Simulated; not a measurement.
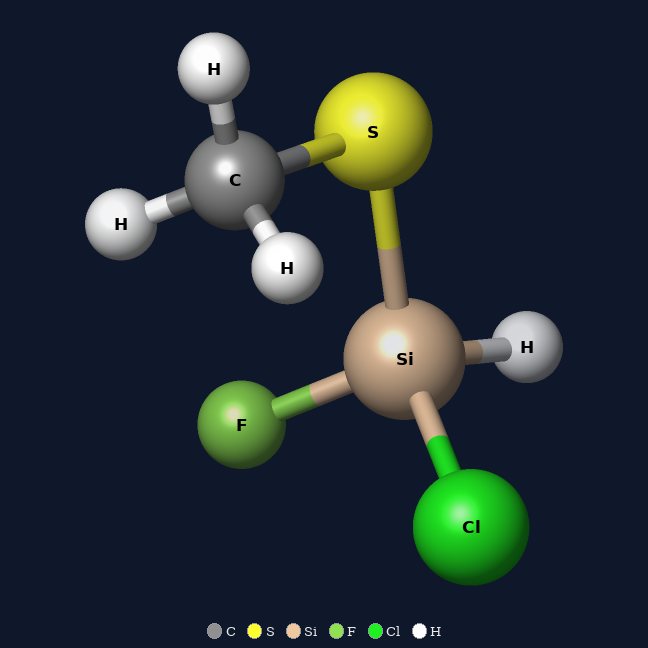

Ball-and-stick drawing of a structure. Every bond is drawn as one stick, whatever its order.

> Count the atoms of each element.

CH₄ClFSSi, 9 atoms: 1 carbon, 4 hydrogen, 1 chlorine, 1 fluorine, 1 sulfur and 1 silicon.

> Name some functional groups or characteristic bonds that it holds.

Among them: Si–H bond.

More results for the same structure follow; atom numbers are the same in all pictures, views and colours differ. Computed geometry: PBE0-D4/def2-TZVP optimisation.

## Symmetry

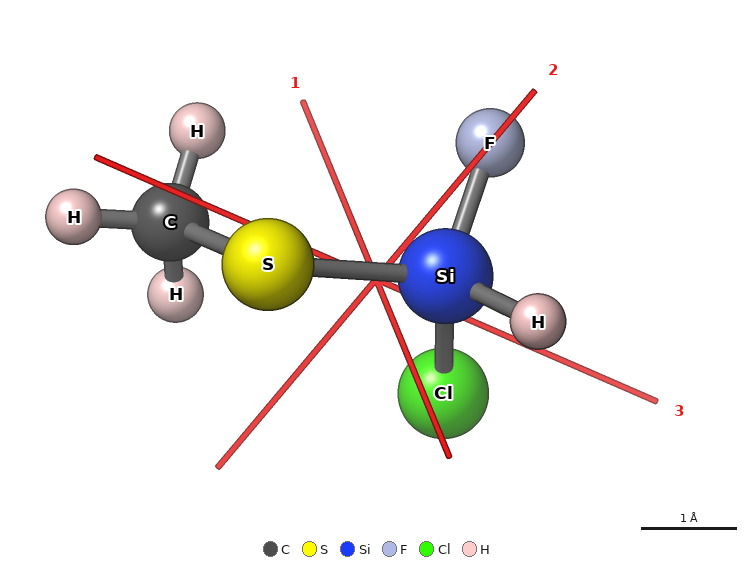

The three principal axes of inertia are drawn and numbered. Depth is shown by fading: the farther an atom, the more it takes the colour of the background. Masses are those of the most abundant isotopes; constants are for the rigid equilibrium geometry.

> Which line is the a axis (least moment of inertia), which b and which c?

a is line 3, b is line 2, c is line 1; the moments are 156, 287, 348 u Å².

> What kind of rotor is it, and what are its rotational constants in cm⁻¹?

An asymmetric top (C1): A = 0.108, B = 0.0587, C = 0.0484 cm⁻¹. Ray's parameter κ is −0.65, nearer the prolate limit.

## Vibrations

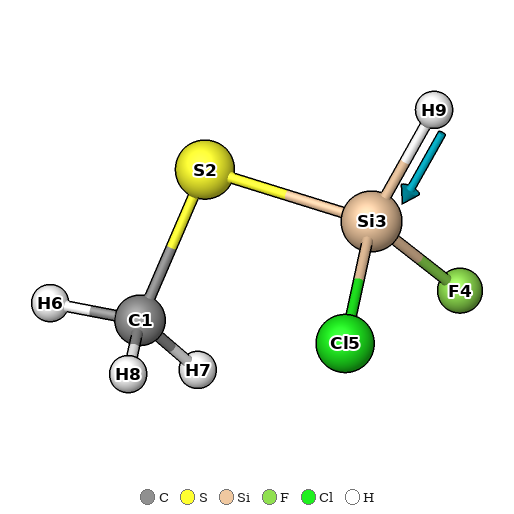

The arrows show one normal mode. Harmonic vibrations computed with RKS PBE0-D4/def2-TZVP at a stationary point of the same level.

> What kind of motion is it?

Mostly Si–H stretching.

> At what wavenumber does it lie?

2285 cm⁻¹; it is mode 18 of 21 counted from the lowest.

## Charges

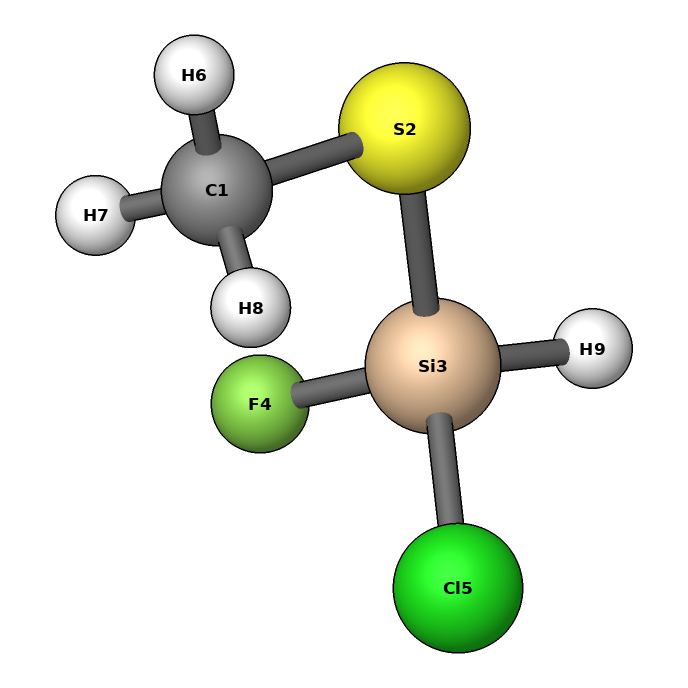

The questions are on Mulliken charges. Properties computed with RKS ωB97M-V/def2-TZVPP.

List the Mulliken charges.

| atom | value (e) |
| --- | --- |
| C1 | −0.35 |
| S2 | −0.15 |
| Si3 | 0.56 |
| F4 | −0.29 |
| Cl5 | −0.20 |
| H6 | 0.14 |
| H7 | 0.16 |
| H8 | 0.15 |
| H9 | −0.02 |

## Levels of theory compared

Program: an electronic-structure code.

Tabulate HOMO–LUMO gap (eV), dipole (D), HOMO energy (eV) at these levels: B3LYP-D4/def2-TZVPP; PBE-D4/def2-TZVPP; r2SCAN-D4/def2-TZVPP; ωB97M-V/def2-TZVPP.

```csv
level,HOMO–LUMO gap (eV),dipole (D),HOMO energy (eV)
B3LYP-D4/def2-TZVPP,6.81,1.35,−7.31
PBE-D4/def2-TZVPP,5.10,1.37,−6.32
r2SCAN-D4/def2-TZVPP,5.67,1.39,−6.59
ωB97M-V/def2-TZVPP,11.40,1.32,−9.75
```

Mulliken values depend strongly on the basis set and can even reverse the polarity of a bond.

Wall-clock times with 9 atoms in the input: PBE-D4/def2-TZVPP single point, 2.7 s; r2SCAN-D4/def2-TZVPP single point, 6 s; B3LYP-D4/def2-TZVPP single point, 6 s; wB97M-V/def2-TZVPP single point, 15 s; PBE0-D4/def2-TZVP relaxation, 29 s; PBE0-D4/def2-TZVP vibrational analysis, 2.3 min. They ran on 4 threads of Arm Neoverse V1. Launch command: `dft run in.yaml --threads 4 --pin off --events-out ev --progress --plain --max-ram 10444MiB`. The times give a sense of scale, and aren't a controlled comparison. The hosts were shared, so the times are rough. The program was a development build.
